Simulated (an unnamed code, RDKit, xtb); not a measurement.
# Isomers of C4H8P2, a sample narrowed down, part 2 of 2

A sample of isomers of C4H8P2 is drawn. Aim: find which of them has the lowest free energy at 298.15 K, then its properties. The sample is small against all isomers, and the most stable one of this formula need not be in it.

xtb, the unnamed code and PySCF; isolated molecules. The steps go on from the part before.

## Step 7: Are they minima? Harmonic frequencies

The lowest few in one piece go on as finalists. In this search the thermal terms come from GFN2-xTB at its own nearest minimum. The first, c464a:

start.xyz reads:

```xyz
14
c464a
C     -1.969062     0.187987     0.643130
C     -1.497999     1.156940    -0.411023
C     -0.834164     2.241412     0.008889
C     -0.622797     2.387197     1.494581
P      0.813747    -0.284422     2.243134
P     -1.184272     0.751279     2.276689
H      0.281477    -1.577440     2.537644
H      0.912863    -0.536124     0.837120
H     -3.070331     0.215461     0.746858
H     -1.707642    -0.859905     0.420750
H     -1.724370     0.979861    -1.467926
H     -0.479728     3.016150    -0.679452
H     -1.234061     3.212080     1.905382
H      0.421559     2.619886     1.764289
```

On the command line:

```
$ xtb start.xyz --gfn 2 --ohess tight
```

Log (excerpt; [...] marks lines left out):

```text
* xtb version 6.7.1
[...]
          :  # basis functions                  44          :
[...]
          :  # electrons                        34          :
[...]
          :  Hamiltonian                  GFN2-xTB          :
[...]
          :  net charge                          0          :
          :  unpaired electrons                  0          :
[...]
   *** convergence criteria satisfied after 11 iterations ***
[...]
   *** GEOMETRY OPTIMIZATION CONVERGED AFTER 36 ITERATIONS ***
[...]
   *** convergence criteria satisfied after 3 iterations ***
[...]
         ::                     SUMMARY                     ::
         :::::::::::::::::::::::::::::::::::::::::::::::::::::
         :: total energy             -17.657181189268 Eh    ::
         :: gradient norm              0.000117852544 Eh/a0 ::
         :: HOMO-LUMO gap              4.272997701509 eV    ::
         ::.................................................::
         :: SCC energy               -17.886014404871 Eh    ::
         :: -> isotropic ES            0.002658741628 Eh    ::
         :: -> anisotropic ES          0.001496158681 Eh    ::
         :: -> anisotropic XC          0.011434085941 Eh    ::
         :: -> dispersion             -0.012135696722 Eh    ::
         :: repulsion energy           0.228833215603 Eh    ::
         :: add. restraining           0.000000000000 Eh    ::
         :: total charge              -0.000000000000 e     ::
         :::::::::::::::::::::::::::::::::::::::::::::::::::::
[...]
        17        2.0000           -0.3756048             -10.2207 (HOMO)
        18                         -0.2185751              -5.9477 (LUMO)
[...]
molecular dipole:
                 x           y           z       tot (Debye)
 q only:       -0.173       0.047      -0.303
   full:       -0.311       0.031      -0.738       2.037
molecular quadrupole (traceless):
[...]
          | TOTAL ENERGY              -17.657181189274 Eh   |
          | TOTAL ENTHALPY            -17.544384922624 Eh   |
          | TOTAL FREE ENERGY         -17.584669066236 Eh   |
          | GRADIENT NORM               0.000117838341 Eh/α |
[...]
```

## Step 8: Thermal terms of the finalists

As xtb prints them, at 298.15 K, with its own treatment of low modes:

```tsv
label	SMILES	spin	lowest mode (cm⁻¹)	zero-point (kcal/mol)	G − E (kcal/mol)
c464a	PP1CC=CC1	singlet	73	65.6	45.5
c139d	C=C[C@@H]1C[P@]1P	singlet	65	65.0	44.5
c043a	C#C[P@H]P(C)C	singlet	41	64.1	42.7
```

## Step 9: The final energy

Each finalist gets a single point at CCSD(T)/def2-SVP + MP2/def2-TZVPP - MP2/def2-SVP.

c464a, CCSD(T)/def2-SVP:

input.yaml reads:

```yaml
crystal:
  periodic: [false, false, false]
  atoms:
    - symbol: C
      position_ang: [-1.969062, 0.187987, 0.643130]
    - symbol: C
      position_ang: [-1.497999, 1.156940, -0.411023]
    - symbol: C
      position_ang: [-0.834164, 2.241412, 0.008889]
    - symbol: C
      position_ang: [-0.622797, 2.387197, 1.494581]
    - symbol: P
      position_ang: [0.813747, -0.284422, 2.243134]
    - symbol: P
      position_ang: [-1.184272, 0.751279, 2.276689]
    - symbol: H
      position_ang: [0.281477, -1.577440, 2.537644]
    - symbol: H
      position_ang: [0.912863, -0.536124, 0.837120]
    - symbol: H
      position_ang: [-3.070331, 0.215461, 0.746858]
    - symbol: H
      position_ang: [-1.707642, -0.859905, 0.420750]
    - symbol: H
      position_ang: [-1.724370, 0.979861, -1.467926]
    - symbol: H
      position_ang: [-0.479728, 3.016150, -0.679452]
    - symbol: H
      position_ang: [-1.234061, 3.212080, 1.905382]
    - symbol: H
      position_ang: [0.421559, 2.619886, 1.764289]
basis:
  gaussian:
    orbitals: def2-SVP
total_charge: 0
magnetization:
  spin_polarized: false
correlation:
  method: ccsd_t
  frozen_orbitals: {C: 1, H: 0, P: 5}
```

On the command line:

```
$ dft run input.yaml --threads 4 --pin off --max-ram 7830MiB --events-out events.jsonl --progress --plain --runs-dir runs
```

Log (excerpt; [...] marks lines left out):

```text
Warning: RAYON_NUM_THREADS=4 ignored (pool sized by the plan → 4); use --threads N
Functional definition: HF
  name "HF"
[...]
1322 factors; integrals over basis functions are off by at most 1.4e-3 eV
[...]
mean field -22782.86989996 eV, -837.2550260398 hartree, gradient 2.2e-6 eV, S^2 0.000000; 0 other end points of the search recorded, 0 dependent functions left out
14 core orbitals not correlated: weight in the atoms' cores, before any rotation towards them, 1.000 or more for the frozen orbitals, at most 0.000 for the correlated occupied ones
reference -22782.86989996 eV, -837.2550260398 hartree; 17, 17 occupied and 101, 101 virtual orbitals, 1322 factors
second order -21.21587745 eV of doubles, -0.00000000 eV of singles
cycle   1  -22.37390380 eV  change    -1.2e0 eV  update   1.1e-1
[...]
cycle   9  -23.17903244 eV  change    1.8e-5 eV  update   2.3e-5
perturbative correction -0.88648037 eV, -0.0325775525 hartree
Total energy: -22806.93541277 eV, -838.1394173233 hartree
```

Run time: 3.9 s. Hardware: 4 threads of AMD EPYC 9R45 (Zen 5), shared host; peak memory 0.86 GiB.

## Step 10: c464a at MP2/def2-TZVPP

input.yaml reads:

```yaml
crystal:
  periodic: [false, false, false]
  atoms:
    - {symbol: C, position_ang: [-1.969062, 0.187987, 0.643130]}
    - {symbol: C, position_ang: [-1.497999, 1.156940, -0.411023]}
    - {symbol: C, position_ang: [-0.834164, 2.241412, 0.008889]}
    - {symbol: C, position_ang: [-0.622797, 2.387197, 1.494581]}
    - {symbol: P, position_ang: [0.813747, -0.284422, 2.243134]}
    - {symbol: P, position_ang: [-1.184272, 0.751279, 2.276689]}
    - {symbol: H, position_ang: [0.281477, -1.577440, 2.537644]}
    - {symbol: H, position_ang: [0.912863, -0.536124, 0.837120]}
    - {symbol: H, position_ang: [-3.070331, 0.215461, 0.746858]}
    - {symbol: H, position_ang: [-1.707642, -0.859905, 0.420750]}
    - {symbol: H, position_ang: [-1.724370, 0.979861, -1.467926]}
    - {symbol: H, position_ang: [-0.479728, 3.016150, -0.679452]}
    - {symbol: H, position_ang: [-1.234061, 3.212080, 1.905382]}
    - {symbol: H, position_ang: [0.421559, 2.619886, 1.764289]}
basis:
  gaussian:
    orbitals: def2-TZVPP
correlation:
  method: mp2
  frozen_orbitals: {C: 1, H: 0, P: 5}
```

On the command line:

```
$ dft run input.yaml --threads 4 --pin off --max-ram 7830MiB --events-out events.jsonl --progress --plain --runs-dir runs
```

Log:

```text
Warning: RAYON_NUM_THREADS=4 ignored (pool sized by the plan → 4); use --threads N
[... 2 set-up lines as earlier in the session ...]
  exchange = exact_x
  correlation = 0
1878 factors; integrals over basis functions are off by at most 1.1e-3 eV
mean field evaluation 1: about -22789.1429 eV, gradient 3.6e1 eV
mean field evaluation 2: about -22789.6349 eV, gradient 3.6e1 eV
mean field evaluation 4: about -22793.8536 eV, gradient 5.2e0 eV
mean field evaluation 8: about -22793.9711 eV, gradient 3.2e-1 eV
mean field evaluation 16: about -22793.9718 eV, gradient 2.0e-6 eV
mean field -22793.97177239 eV, -837.6630123264 hartree, gradient 2.0e-6 eV, S^2 0.000000; 0 other end points of the search recorded, 0 dependent functions left out
14 core orbitals not correlated: weight in the atoms' cores, before any rotation towards them, 1.000 or more for the frozen orbitals, at most 0.000 for the correlated occupied ones
reference -22793.97177239 eV, -837.6630123264 hartree; 17, 17 occupied and 289, 289 virtual orbitals, 1878 factors
second order -26.28580443 eV of doubles, -0.00000000 eV of singles
Total energy: -22820.25757682 eV, -838.6289978220 hartree
```

It took 2.6 s on 4 threads of AMD EPYC 9R45 (Zen 5), shared host; peak memory 1.1 GiB.

## Step 11: c139d at CCSD(T)/def2-SVP

input.yaml reads:

```yaml
crystal:
  periodic: [false, false, false]
  atoms:
    - {symbol: C, position_ang: [0.645827, -1.274109, 0.036851]}
    - {symbol: C, position_ang: [0.152948, -0.255414, 0.754118]}
    - {symbol: C, position_ang: [0.323108, 1.171620, 0.413202]}
    - {symbol: C, position_ang: [0.306917, 2.242033, 1.457289]}
    - {symbol: P, position_ang: [-1.141317, 2.406952, 0.272526]}
    - {symbol: P, position_ang: [-2.721769, 1.362553, 1.505327]}
    - {symbol: H, position_ang: [1.222834, -1.107439, -0.878764]}
    - {symbol: H, position_ang: [0.489052, -2.311315, 0.343341]}
    - {symbol: H, position_ang: [-0.416326, -0.470259, 1.665748]}
    - {symbol: H, position_ang: [1.004252, 1.346126, -0.428829]}
    - {symbol: H, position_ang: [0.089067, 1.937274, 2.486647]}
    - {symbol: H, position_ang: [1.056084, 3.038117, 1.388020]}
    - {symbol: H, position_ang: [-3.530183, 1.008794, 0.379733]}
    - {symbol: H, position_ang: [-3.448504, 2.572631, 1.738014]}
basis:
  gaussian: {orbitals: def2-SVP}
correlation: {method: ccsd_t, frozen_orbitals: {C: 1, H: 0, P: 5}}
```

On the command line:

```
$ dft run input.yaml --threads 4 --pin off --max-ram 7830MiB --events-out events.jsonl --progress --plain --runs-dir runs
```

Log (excerpt; [...] marks lines left out):

```text
Warning: RAYON_NUM_THREADS=4 ignored (pool sized by the plan → 4); use --threads N
[... 2 set-up lines as earlier in the session ...]
[...]
1319 factors; integrals over basis functions are off by at most 1.3e-3 eV
[...]
mean field -22781.96057518 eV, -837.2216089702 hartree, gradient 1.2e-6 eV, S^2 0.000000; 0 other end points of the search recorded, 0 dependent functions left out; unrestricted orbitals would lower it
14 core orbitals not correlated: weight in the atoms' cores, before any rotation towards them, 1.000 or more for the frozen orbitals, at most 0.000 for the correlated occupied ones
reference -22781.96057518 eV, -837.2216089702 hartree; 17, 17 occupied and 101, 101 virtual orbitals, 1319 factors
second order -21.32020596 eV of doubles, -0.00000000 eV of singles
cycle   1  -22.41315738 eV  change    -1.1e0 eV  update   1.1e-1
[...]
cycle   9  -23.25201045 eV  change    2.0e-5 eV  update   2.6e-5
perturbative correction -0.91326704 eV, -0.0335619447 hartree
Total energy: -22806.12585267 eV, -838.1096665382 hartree
```

It took 3.9 s on 4 threads of AMD EPYC 9R45 (Zen 5), shared host; peak memory 0.86 GiB.

For c139d the log finds that unrestricted Hartree-Fock orbitals lie lower, a sign to watch the closed-shell reference there.

## Step 12: Free energies and the winner

Energies in kcal/mol from c464a; G adds the thermal terms to the CCSD(T)/def2-SVP + MP2/def2-TZVPP - MP2/def2-SVP energy. The columns left of the relaxed level are at the tight-binding geometries.

```tsv
label	SMILES	spin	GFN2-xTB	HF/STO-3G	r2SCAN-D4/def2-SVP	B3LYP/def2-SVP	HF/def2-SVP	MP2/def2-SVP	CCSD(T)/def2-SVP + MP2/def2-TZVPP - MP2/def2-SVP	G	share at equilibrium	T1
c464a	PP1CC=CC1	singlet	0.0	0.0	0.0	0.0	0.0	0.0	0.0	0.0	100.0 %	0.011
c139d	C=C[C@@H]1C[P@]1P	singlet	17.2	41.4	18.4	17.1	21.0	18.6	18.6	17.6	< 0.1 %	0.012
c043a	C#C[P@H]P(C)C	singlet	34.0	33.4	33.1	29.2	28.0	29.1	26.6	23.8	< 0.1 %	0.012
```

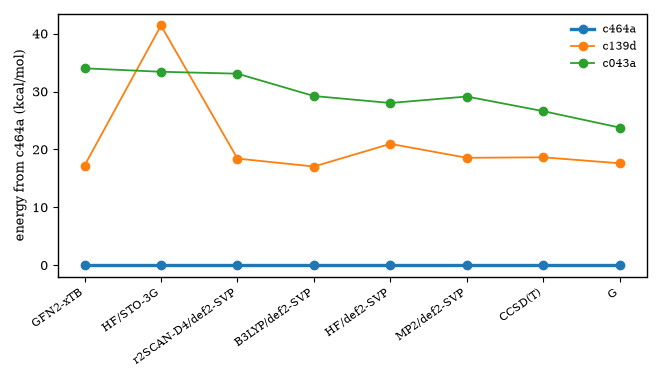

The finalists at each level, measured from c464a.

Lowest found: c464a, `PP1CC=CC1`, a singlet. Bond lengths: C1–C2 1.507 Å, C2–C3 1.339 Å, C3–C4 1.508 Å, C1–P6 1.898 Å, C4–P6 1.898 Å, P5–P6 2.251 Å, P5–H7 1.429 Å, P5–H8 1.432 Å, C1–H9 1.106 Å, C1–H10 1.103 Å, C2–H11 1.095 Å, C3–H12 1.095 Å, C4–H13 1.106 Å, C4–H14 1.103 Å. Some angles: C1–C2–C3 117.1°, C2–C1–P6 106.4°, C2–C3–C4 117.2°, C3–C4–P6 106.3°, C1–P6–C4 91.3°, C1–P6–P5 102.6°, C4–P6–P5 97.3°, C1–C2–H11 120.4°, C3–C2–H11 122.4°, C2–C1–H9 111.1°.

```xyz
14

C    -1.9691    0.1880    0.6431
C    -1.4980    1.1569   -0.4110
C    -0.8342    2.2414    0.0089
C    -0.6228    2.3872    1.4946
P     0.8137   -0.2844    2.2431
P    -1.1843    0.7513    2.2767
H     0.2815   -1.5774    2.5376
H     0.9129   -0.5361    0.8371
H    -3.0703    0.2155    0.7469
H    -1.7076   -0.8599    0.4208
H    -1.7244    0.9799   -1.4679
H    -0.4797    3.0162   -0.6795
H    -1.2341    3.2121    1.9054
H     0.4216    2.6199    1.7643
```

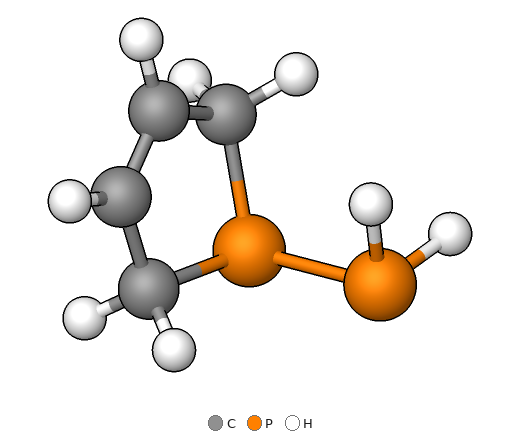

The lowest structure found, seen from a chosen angle (carbon grey, phosphorus orange, hydrogen white).

## Step 13: Summary of results

The summary covers parts 1 to 2.

| quantity | value |
| --- | --- |
| lowest structure found | PP1CC=CC1, singlet |
| next finalist | C=C[C@@H]1C[P@]1P, singlet, 17.6 kcal/mol higher in G |
| share at equilibrium, among the finalists | 100.0 % |
| funnel | 12 starts, 11 minima at GFN2-xTB, 6 screening runs, 3 relaxed, 3 ranked |

What this shows: `PP1CC=CC1` comes out lowest. The margin of 17.6 kcal/mol over the next finalist is beyond the usual error of the last level; it says nothing of structures that weren't ranked. GFN2-xTB, HF/STO-3G, r2SCAN-D4/def2-SVP, B3LYP/def2-SVP, HF/def2-SVP and MP2/def2-SVP already put its bonding pattern lowest among the structures in one piece. One minimum inside the window was never screened. Lowest found is not proven lowest: the search is finite, and each finalist counts with one conformer. Only 4 drawn patterns were tried, so whole families of isomers are missing, and the result ranks this sample alone.
